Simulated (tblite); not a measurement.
**C4H4F4S (charge −1): geometry relaxation (part 1 of 2)**

- system: C4H4F4S, charge −1, multiplicity 2, SMILES FC[C]([S-])CC(F)(F)F
- method: GFN2-xTB geometry optimisation, gas phase (tblite 0.8.0)

It belongs to a series of runs on one base structure; here: electron added.

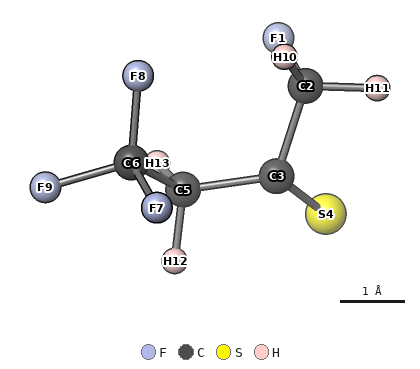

Fig. 1: The input geometry (ball-and-stick view, seen at a tilt; atoms are numbered from 1 in the order of the input).

**Input**
```
{"job": {"kind": "relax", "xc": "GFN2-xTB", "basis": "xTB"}, "charge": -1, "multiplicity": 2}
F     -1.509800     0.177700     1.656300
C     -1.555800     0.518800     0.304400
C     -0.794100    -0.531100    -0.451100
S     -1.605600    -2.081000    -0.183500
C      0.637300    -0.690100    -0.093800
C      1.483100     0.534500    -0.294900
F      1.456800     0.932800    -1.632300
F      1.058900     1.516700     0.561900
F      2.840000     0.213800    -0.066800
H     -1.213900     1.549400     0.143200
H     -2.609000     0.485900    -0.086900
H      1.034300    -1.476000    -0.803200
H      0.773200    -1.150900     0.928700
```

The first line tells a small driver script what to run in tblite; the rest is the geometry in Å.

Launched with:
```bash
OMP_NUM_THREADS=1 python <driver script> task.json out
```

**Log**
```
step      E/eV     max force
  0    -896.80694    2.066
  1    -897.07649    1.469
  2    -897.27128    0.966
  3    -897.33223    0.866
  4    -897.40331    0.635
  5    -897.44387    0.608
  6    -897.49011    0.477
  7    -897.51696    0.456
  8    -897.54496    0.400
  9    -897.57222    0.515
 10    -897.59487    0.434
 11    -897.60667    0.270
 12    -897.61268    0.222
 13    -897.61914    0.297
 14    -897.62629    0.314
 15    -897.63242    0.226
 16    -897.63747    0.217
 17    -897.64259    0.213
 18    -897.64814    0.248
 19    -897.65324    0.210
 20    -897.65717    0.169
 21    -897.66045    0.173
 22    -897.66393    0.214
 23    -897.66757    0.220
 24    -897.67056    0.143
 25    -897.67241    0.159
 26    -897.67426    0.165
 27    -897.67581    0.127
 28    -897.67773    0.109
 29    -897.67869    0.106
 30    -897.68072    0.126
 31    -897.68303    0.158
 32    -897.68616    0.146
 33    -897.68882    0.117
 34    -897.69076    0.106
 35    -897.69224    0.105
 36    -897.69387    0.104
 37    -897.69532    0.100
 38    -897.69639    0.110
 39    -897.69715    0.075
 40    -897.69772    0.079
 41    -897.69819    0.071
 42    -897.69862    0.076
 43    -897.69908    0.074
 44    -897.69955    0.060
 45    -897.70001    0.059
 46    -897.70043    0.049
 47    -897.70082    0.049
 48    -897.70122    0.049
 49    -897.70168    0.053
 50    -897.70225    0.074
 51    -897.70306    0.092
 52    -897.70426    0.106
 53    -897.70584    0.111
 54    -897.70743    0.105
 55    -897.70869    0.095
 56    -897.70963    0.080
 57    -897.71045    0.066
 58    -897.71124    0.067
 59    -897.71190    0.062
 60    -897.71238    0.052
 61    -897.71271    0.056
 62    -897.71300    0.044
 63    -897.71326    0.031
 64    -897.71342    0.029
 65    -897.71357    0.033
 66    -897.71382    0.052
 67    -897.71420    0.047
 68    -897.71470    0.051
 69    -897.71523    0.061
 70    -897.71576    0.061
 71    -897.71630    0.061
 72    -897.71697    0.066
 73    -897.71773    0.061
 74    -897.71848    0.072
 75    -897.71913    0.064
 76    -897.71968    0.053
 77    -897.72006    0.043
 78    -897.72033    0.036
 79    -897.72054    0.038
 80    -897.72071    0.033
 81    -897.72083    0.030
 82    -897.72094    0.023
 83    -897.72107    0.028
 84    -897.72117    0.027
 85    -897.72129    0.033
 86    -897.72141    0.038
 87    -897.72159    0.041
 88    -897.72193    0.044
 89    -897.72251    0.062
 90    -897.72323    0.078
 91    -897.72381    0.080
 92    -897.72415    0.107
 93    -897.72498    0.089
 94    -897.72578    0.064
 95    -897.72684    0.091
 96    -897.72770    0.062
 97    -897.72817    0.055
 98    -897.72853    0.052
 99    -897.72878    0.076
100    -897.72915    0.040
101    -897.72944    0.035
102    -897.72972    0.036
103    -897.72980    0.028
104    -897.72993    0.023
105    -897.72998    0.022
106    -897.73002    0.016
107    -897.73005    0.015
108    -897.73006    0.009
```

**Trajectory as extended XYZ (Å, eV, eV/Å), 37 of the 109 frames kept, from step=0 to step=108**
```
13
Properties=species:S:1:pos:R:3:forces:R:3 step=0 energy=-896.80694
F    -1.5098    0.1777    1.6563   -0.3810   0.9080   0.2730
C    -1.5558    0.5188    0.3044   -0.5750  -0.4490  -1.2290
C    -0.7941   -0.5311   -0.4511   -1.3670  -0.7040   0.5970
S    -1.6056   -2.0810   -0.1835    0.2060   0.4050  -0.7890
C     0.6373   -0.6901   -0.0938    1.1340  -1.6530  -0.5020
C     1.4831    0.5345   -0.2949    0.0600  -0.8300  -0.1210
F     1.4568    0.9328   -1.6323    0.1040   0.2780   1.8470
F     1.0589    1.5167    0.5619    1.4790  -0.2580  -1.2980
F     2.8400    0.2138   -0.0668   -1.3650   1.0920  -0.0200
H    -1.2139    1.5494    0.1432    0.1930  -0.0800   0.4260
H    -2.6090    0.4859   -0.0869    0.4950  -0.1040   0.7990
H     1.0343   -1.4760   -0.8032   -0.1170   0.5840   0.5440
H     0.7732   -1.1509    0.9287    0.1360   0.8110  -0.5270
13
Properties=species:S:1:pos:R:3:forces:R:3 step=3 energy=-897.33223
F    -1.5379    0.2412    1.6697   -0.2720   0.6070   0.1210
C    -1.5642    0.5045    0.2617    0.1120  -0.0080   0.3150
C    -0.8294   -0.5723   -0.4211    0.2580  -0.1270   0.0830
S    -1.6108   -2.0837   -0.2359   -0.3850  -0.5560  -0.5410
C     0.6535   -0.7390   -0.1110   -0.3960   0.1020  -0.0600
C     1.4757    0.4823   -0.2956   -0.0580   0.1620   0.0180
F     1.4577    0.9573   -1.5511   -0.1600   0.2430  -0.3700
F     1.1402    1.5100    0.4961    0.1440   0.2770   0.1190
F     2.7901    0.2705   -0.0596    0.4660  -0.0920   0.2370
H    -1.2013    1.5364    0.1643    0.1990  -0.1510  -0.0570
H    -2.6060    0.4779   -0.0465   -0.2850  -0.0790   0.1520
H     1.0422   -1.4753   -0.7972    0.1940  -0.4450  -0.2280
H     0.7858   -1.1095    0.9084    0.1840   0.0680   0.2110
13
Properties=species:S:1:pos:R:3:forces:R:3 step=6 energy=-897.49011
F    -1.5882    0.3555    1.7009   -0.0170   0.0830   0.2520
C    -1.5673    0.4894    0.2786   -0.1770  -0.1120   0.0530
C    -0.8420   -0.6183   -0.3877   -0.2160  -0.0820   0.2740
S    -1.6567   -2.1431   -0.3451    0.1080   0.2370  -0.3550
C     0.6438   -0.7577   -0.1235    0.3610   0.0430   0.0680
C     1.4777    0.4891   -0.3016    0.1470   0.2230  -0.0870
F     1.4402    0.9942   -1.5542    0.1000  -0.1380  -0.0510
F     1.1932    1.5411    0.4848   -0.2270  -0.0640   0.1750
F     2.8088    0.2800   -0.0339   -0.2260  -0.2190  -0.2560
H    -1.1657    1.5069    0.1589    0.0590  -0.2080  -0.3140
H    -2.6294    0.4639   -0.0041    0.1690   0.0170  -0.0040
H     1.0630   -1.5209   -0.8094   -0.1820   0.2760   0.3440
H     0.8181   -1.0796    0.9188    0.1010  -0.0580  -0.0980
13
Properties=species:S:1:pos:R:3:forces:R:3 step=9 energy=-897.57222
F    -1.6228    0.4411    1.7525    0.0580  -0.0280   0.0010
C    -1.5800    0.4667    0.3038    0.1700   0.0100  -0.0360
C    -0.8594   -0.6515   -0.3266    0.2970   0.1380   0.2460
S    -1.6734   -2.1547   -0.4662    0.1720   0.1810  -0.1820
C     0.6596   -0.7482   -0.1147   -0.4410   0.1800   0.1970
C     1.4869    0.5141   -0.3124   -0.3270  -0.3540   0.1060
F     1.4432    1.0028   -1.5695    0.0970   0.0120   0.1460
F     1.1955    1.5518    0.5004    0.0270  -0.1850  -0.1850
F     2.8015    0.2565   -0.0528   -0.0280   0.0760  -0.2070
H    -1.1366    1.4557    0.1106   -0.0740  -0.1400  -0.1060
H    -2.6318    0.4564    0.0193   -0.0750  -0.0230  -0.0390
H     1.0568   -1.5203   -0.7799   -0.0100   0.1170  -0.0240
H     0.8561   -1.0700    0.9178    0.1350   0.0140   0.0830
13
Properties=species:S:1:pos:R:3:forces:R:3 step=12 energy=-897.61268
F    -1.6340    0.4849    1.7808    0.0700   0.0100  -0.1210
C    -1.5811    0.4553    0.3132   -0.0530   0.0730   0.0300
C    -0.8538   -0.6608   -0.2697   -0.0390   0.0080  -0.0120
S    -1.6614   -2.1375   -0.5542    0.0760   0.0200  -0.1300
C     0.6434   -0.7393   -0.0913    0.0990  -0.1490   0.1000
C     1.4698    0.5040   -0.3125    0.0390   0.0100  -0.0140
F     1.4500    1.0048   -1.5647   -0.1740  -0.0350  -0.0270
F     1.1955    1.5412    0.4955   -0.0050   0.0200   0.0090
F     2.7905    0.2456   -0.0843    0.0320  -0.0490   0.0070
H    -1.1270    1.4197    0.0732   -0.0410   0.1660   0.0540
H    -2.6342    0.4487    0.0292   -0.0220  -0.0740  -0.0030
H     1.0467   -1.5027   -0.7617   -0.0620  -0.0220  -0.0980
H     0.8912   -1.0634    0.9288    0.0810   0.0220   0.2050
13
Properties=species:S:1:pos:R:3:forces:R:3 step=15 energy=-897.63242
F    -1.6274    0.5105    1.7747    0.0240   0.0220   0.0130
C    -1.5860    0.4624    0.3212    0.0000  -0.0270  -0.0570
C    -0.8488   -0.6636   -0.2392    0.0210  -0.0200  -0.0350
S    -1.6410   -2.1228   -0.6262   -0.0220   0.0440  -0.0790
C     0.6443   -0.7536   -0.0602    0.2010   0.0520  -0.0510
C     1.4626    0.4933   -0.3118    0.1120   0.0690   0.0160
F     1.4224    0.9982   -1.5631   -0.1670  -0.1530   0.0020
F     1.1977    1.5364    0.4912    0.0200   0.0250   0.0880
F     2.7896    0.2350   -0.1021   -0.0430   0.0070  -0.0170
H    -1.1330    1.4275    0.0634   -0.1260   0.0750   0.0400
H    -2.6405    0.4317    0.0339    0.0660  -0.0090   0.0080
H     1.0307   -1.4986   -0.7674   -0.0640  -0.0540   0.1920
H     0.9249   -1.0559    0.9680   -0.0230  -0.0320  -0.1190
13
Properties=species:S:1:pos:R:3:forces:R:3 step=18 energy=-897.64814
F    -1.6167    0.5330    1.7714   -0.0140   0.0000   0.0690
C    -1.5858    0.4653    0.3208    0.0890  -0.0220  -0.0190
C    -0.8364   -0.6650   -0.2183    0.0660   0.0590  -0.0230
S    -1.6242   -2.0996   -0.6991    0.0010   0.1190  -0.0210
C     0.6612   -0.7554   -0.0369   -0.2460   0.0330   0.0060
C     1.4658    0.4911   -0.3071   -0.1280  -0.0720   0.0380
F     1.3744    0.9704   -1.5632   -0.0190  -0.0080   0.0240
F     1.2028    1.5348    0.4999    0.1130  -0.0090  -0.0270
F     2.7893    0.2287   -0.1219    0.1160   0.1470  -0.0540
H    -1.1587    1.4449    0.0594   -0.0710  -0.0390  -0.0200
H    -2.6382    0.4149    0.0370   -0.0020  -0.0260  -0.0060
H     1.0115   -1.5065   -0.7462    0.1390  -0.1400   0.0920
H     0.9508   -1.0560    0.9864   -0.0440  -0.0430  -0.0590
13
Properties=species:S:1:pos:R:3:forces:R:3 step=21 energy=-897.66045
F    -1.6110    0.5549    1.7781   -0.0060  -0.0360  -0.0090
C    -1.5811    0.4651    0.3187   -0.0810   0.0450   0.1100
C    -0.8261   -0.6616   -0.2045   -0.0650   0.0320  -0.0550
S    -1.6124   -2.0652   -0.7669   -0.0420   0.0690  -0.0170
C     0.6597   -0.7602   -0.0195    0.0960  -0.0960   0.0300
C     1.4604    0.4832   -0.3013    0.0560   0.0110  -0.0520
F     1.3300    0.9465   -1.5580    0.0230   0.0710  -0.0270
F     1.2230    1.5332    0.5038   -0.0170  -0.0140  -0.0080
F     2.7969    0.2429   -0.1465   -0.0100   0.0350  -0.0900
H    -1.1871    1.4553    0.0536    0.0580  -0.0130  -0.0510
H    -2.6341    0.3962    0.0414   -0.0170  -0.0470   0.0030
H     1.0123   -1.5292   -0.7122    0.1060  -0.0240   0.0280
H     0.9648   -1.0607    0.9954   -0.1000  -0.0320   0.1370
13
Properties=species:S:1:pos:R:3:forces:R:3 step=24 energy=-897.67056
F    -1.6055    0.5656    1.7817   -0.0060  -0.0190  -0.0530
C    -1.5853    0.4712    0.3334    0.0210  -0.0540  -0.0630
C    -0.8197   -0.6513   -0.1997    0.0990  -0.0140   0.0160
S    -1.6079   -2.0194   -0.8303   -0.1080  -0.0420  -0.0520
C     0.6660   -0.7743    0.0035    0.1310   0.0560  -0.0070
C     1.4604    0.4750   -0.3030    0.0720   0.0160  -0.0220
F     1.2947    0.9360   -1.5575   -0.0190   0.0170   0.0190
F     1.2362    1.5267    0.5054   -0.0720  -0.0350   0.0010
F     2.8052    0.2608   -0.1865   -0.0170  -0.0700  -0.0550
H    -1.2051    1.4609    0.0396    0.0220  -0.0060   0.0480
H    -2.6344    0.3723    0.0454   -0.0030   0.0180   0.0700
H     1.0313   -1.5531   -0.6761   -0.0160   0.0510   0.0560
H     0.9596   -1.0700    1.0263   -0.1030   0.0810   0.0430
13
Properties=species:S:1:pos:R:3:forces:R:3 step=27 energy=-897.67581
F    -1.6030    0.5656    1.7777    0.0180  -0.0260   0.0060
C    -1.5840    0.4693    0.3340    0.0660  -0.0390  -0.0630
C    -0.8103   -0.6509   -0.1998    0.0160   0.0080  -0.0020
S    -1.6138   -1.9988   -0.8576   -0.0180  -0.0300  -0.0370
C     0.6774   -0.7752    0.0133   -0.1250   0.0180   0.0080
C     1.4658    0.4731   -0.3058   -0.0610  -0.0170   0.0160
F     1.2788    0.9340   -1.5565   -0.0090   0.0160  -0.0060
F     1.2349    1.5204    0.5066    0.0200  -0.0100   0.0080
F     2.8091    0.2624   -0.2094    0.0520  -0.0230  -0.0130
H    -1.2107    1.4621    0.0385    0.0140  -0.0150   0.0360
H    -2.6345    0.3639    0.0531    0.0190   0.0090   0.0230
H     1.0402   -1.5598   -0.6556    0.0240  -0.0150   0.0110
H     0.9456   -1.0656    1.0438   -0.0150   0.1240   0.0130
13
Properties=species:S:1:pos:R:3:forces:R:3 step=30 energy=-897.68072
F    -1.5981    0.5672    1.7772    0.0710  -0.0670   0.0200
C    -1.5765    0.4617    0.3285   -0.0650   0.0420   0.0990
C    -0.8066   -0.6577   -0.2006   -0.0830  -0.0120  -0.0550
S    -1.6210   -1.9779   -0.9028    0.0560  -0.0160  -0.0150
C     0.6747   -0.7777    0.0242    0.0570  -0.0050  -0.0200
C     1.4639    0.4686   -0.3088    0.0120   0.0250  -0.0330
F     1.2583    0.9356   -1.5540   -0.0110  -0.0140  -0.0140
F     1.2429    1.5126    0.5089    0.0490   0.0070   0.0390
F     2.8151    0.2616   -0.2378   -0.1200  -0.0290   0.0140
H    -1.2110    1.4583    0.0411    0.0430   0.0040  -0.0240
H    -2.6306    0.3543    0.0666    0.0040   0.0090  -0.0700
H     1.0546   -1.5711   -0.6267   -0.0240  -0.0140   0.0640
H     0.9299   -1.0351    1.0665    0.0090   0.0690  -0.0040
13
Properties=species:S:1:pos:R:3:forces:R:3 step=33 energy=-897.68882
F    -1.5686    0.5467    1.7788    0.0370  -0.0510  -0.0160
C    -1.5712    0.4567    0.3350   -0.0280  -0.0140   0.0200
C    -0.8097   -0.6635   -0.2117    0.0970   0.0390   0.0250
S    -1.6162   -1.9451   -0.9820    0.0350  -0.0490  -0.0260
C     0.6673   -0.7781    0.0436    0.0780   0.0660   0.0030
C     1.4552    0.4633   -0.3175    0.0070   0.0020  -0.0190
F     1.2198    0.9330   -1.5546   -0.0340   0.0520   0.0150
F     1.2635    1.4985    0.5218    0.0400   0.0340  -0.0680
F     2.8054    0.2501   -0.2853   -0.0610  -0.0410   0.0300
H    -1.2064    1.4542    0.0420    0.0100  -0.0270   0.0170
H    -2.6221    0.3418    0.0718   -0.0890   0.0740  -0.0200
H     1.0713   -1.5916   -0.5651   -0.0620  -0.0390   0.0860
H     0.9072   -0.9656    1.1055   -0.0310  -0.0470  -0.0480
13
Properties=species:S:1:pos:R:3:forces:R:3 step=36 energy=-897.69387
F    -1.5460    0.5177    1.7758   -0.0380  -0.0180   0.0140
C    -1.5710    0.4528    0.3364    0.0070  -0.0190  -0.0610
C    -0.8051   -0.6601   -0.2249   -0.0380   0.0090  -0.0280
S    -1.6070   -1.9399   -1.0055    0.0540  -0.0220  -0.0120
C     0.6672   -0.7705    0.0487   -0.0890  -0.0360   0.0410
C     1.4515    0.4639   -0.3240    0.0050   0.0100   0.0060
F     1.2007    0.9391   -1.5548    0.0110   0.0540  -0.0050
F     1.2776    1.4982    0.5213    0.0090   0.0620  -0.0610
F     2.7950    0.2373   -0.2999    0.0950  -0.0100  -0.0370
H    -1.2018    1.4514    0.0504   -0.0040  -0.0160   0.0270
H    -2.6251    0.3498    0.0691    0.0030   0.0450   0.0530
H     1.0716   -1.6059   -0.5263   -0.0140  -0.0090   0.0130
H     0.8880   -0.9334    1.1158   -0.0010  -0.0510   0.0480
13
Properties=species:S:1:pos:R:3:forces:R:3 step=39 energy=-897.69715
F    -1.5384    0.4973    1.7758   -0.0460  -0.0170   0.0060
C    -1.5716    0.4476    0.3326   -0.0080   0.0180   0.0270
C    -0.8065   -0.6592   -0.2372   -0.0440  -0.0220  -0.0260
S    -1.5971   -1.9415   -1.0235    0.0300  -0.0280  -0.0170
C     0.6609   -0.7685    0.0559    0.0160   0.0220   0.0040
C     1.4516    0.4649   -0.3290    0.0260   0.0050   0.0090
F     1.1923    0.9527   -1.5541    0.0330  -0.0670  -0.0070
F     1.2901    1.5058    0.5111    0.0220   0.0120   0.0180
F     2.7966    0.2287   -0.3148   -0.0170   0.0150  -0.0490
H    -1.1955    1.4453    0.0593    0.0050   0.0310   0.0110
H    -2.6294    0.3616    0.0757    0.0170  -0.0020   0.0130
H     1.0716   -1.6163   -0.4978   -0.0190   0.0400  -0.0030
H     0.8712   -0.9179    1.1284   -0.0150  -0.0060   0.0120
13
Properties=species:S:1:pos:R:3:forces:R:3 step=42 energy=-897.69862
F    -1.5395    0.4889    1.7766   -0.0300  -0.0050   0.0020
C    -1.5723    0.4479    0.3341   -0.0080  -0.0070   0.0100
C    -0.8091   -0.6593   -0.2403    0.0560   0.0340   0.0390
S    -1.5839   -1.9394   -1.0443    0.0050  -0.0020  -0.0020
C     0.6582   -0.7655    0.0649    0.0090   0.0190  -0.0100
C     1.4528    0.4642   -0.3289   -0.0110  -0.0080  -0.0060
F     1.1865    0.9456   -1.5547   -0.0080  -0.0360  -0.0160
F     1.2991    1.5093    0.5090    0.0400  -0.0120  -0.0060
F     2.7965    0.2263   -0.3318    0.0020   0.0000   0.0130
H    -1.1967    1.4480    0.0630    0.0050  -0.0130   0.0300
H    -2.6295    0.3638    0.0798   -0.0340  -0.0010  -0.0150
H     1.0669   -1.6161   -0.4838    0.0150   0.0080  -0.0220
H     0.8665   -0.9132    1.1388   -0.0400   0.0230  -0.0180
13
Properties=species:S:1:pos:R:3:forces:R:3 step=45 energy=-897.70001
F    -1.5448    0.4694    1.7766   -0.0290   0.0020   0.0450
C    -1.5744    0.4467    0.3350   -0.0150  -0.0090  -0.0090
C    -0.8072   -0.6539   -0.2485   -0.0240   0.0210  -0.0130
S    -1.5740   -1.9433   -1.0477   -0.0010   0.0270   0.0090
C     0.6573   -0.7594    0.0662   -0.0170  -0.0240   0.0150
C     1.4550    0.4643   -0.3313    0.0220  -0.0050  -0.0160
F     1.1843    0.9373   -1.5587   -0.0220   0.0200  -0.0190
F     1.3144    1.5124    0.5056   -0.0020   0.0020  -0.0290
F     2.7972    0.2235   -0.3419    0.0470  -0.0310   0.0180
H    -1.1935    1.4487    0.0776   -0.0090  -0.0210   0.0250
H    -2.6333    0.3701    0.0803    0.0150  -0.0120  -0.0310
H     1.0681   -1.6149   -0.4737    0.0150   0.0160  -0.0080
H     0.8464   -0.9004    1.1428    0.0190   0.0160   0.0150
13
Properties=species:S:1:pos:R:3:forces:R:3 step=48 energy=-897.70122
F    -1.5594    0.4563    1.7840   -0.0300  -0.0160  -0.0020
C    -1.5789    0.4441    0.3366    0.0050   0.0000   0.0240
C    -0.8085   -0.6478   -0.2546   -0.0050  -0.0250  -0.0130
S    -1.5677   -1.9473   -1.0448   -0.0200   0.0260   0.0030
C     0.6550   -0.7550    0.0668    0.0240   0.0290  -0.0120
C     1.4604    0.4639   -0.3357    0.0090  -0.0020  -0.0060
F     1.1861    0.9335   -1.5647    0.0270  -0.0010   0.0210
F     1.3266    1.5161    0.4967   -0.0080   0.0090  -0.0240
F     2.8034    0.2167   -0.3448   -0.0330  -0.0210  -0.0120
H    -1.1895    1.4448    0.0936   -0.0180   0.0220   0.0230
H    -2.6363    0.3744    0.0760    0.0150  -0.0160  -0.0300
H     1.0707   -1.6089   -0.4724   -0.0130  -0.0090   0.0280
H     0.8336   -0.8903    1.1456    0.0490   0.0020   0.0000
13
Properties=species:S:1:pos:R:3:forces:R:3 step=51 energy=-897.70306
F    -1.5834    0.4402    1.7953   -0.0410  -0.0370  -0.0740
C    -1.5844    0.4414    0.3438    0.0100   0.0090  -0.0040
C    -0.8070   -0.6401   -0.2559    0.0520  -0.0010   0.0740
S    -1.5570   -1.9346   -1.0617   -0.0260   0.0150  -0.0010
C     0.6559   -0.7471    0.0748   -0.0060  -0.0280   0.0020
C     1.4673    0.4604   -0.3419   -0.0450   0.0190   0.0060
F     1.1813    0.9216   -1.5702    0.0650   0.0090  -0.0330
F     1.3432    1.5212    0.4806    0.0190   0.0290   0.0110
F     2.8073    0.2016   -0.3585   -0.0310   0.0120  -0.0190
H    -1.1964    1.4463    0.1177   -0.0020   0.0220   0.0300
H    -2.6359    0.3704    0.0618   -0.0110  -0.0030   0.0230
H     1.0689   -1.6046   -0.4584    0.0020  -0.0580   0.0180
H     0.8359   -0.8761    1.1551    0.0160   0.0140  -0.0320
```

Run time: the GFN2-xTB geometry optimisation behind this (13 atoms in its input) took 0.54 s of wall time on one thread of Arm Neoverse V2, with a peak memory of 0.18 GiB. The host was shared with other jobs, which can slow a run.
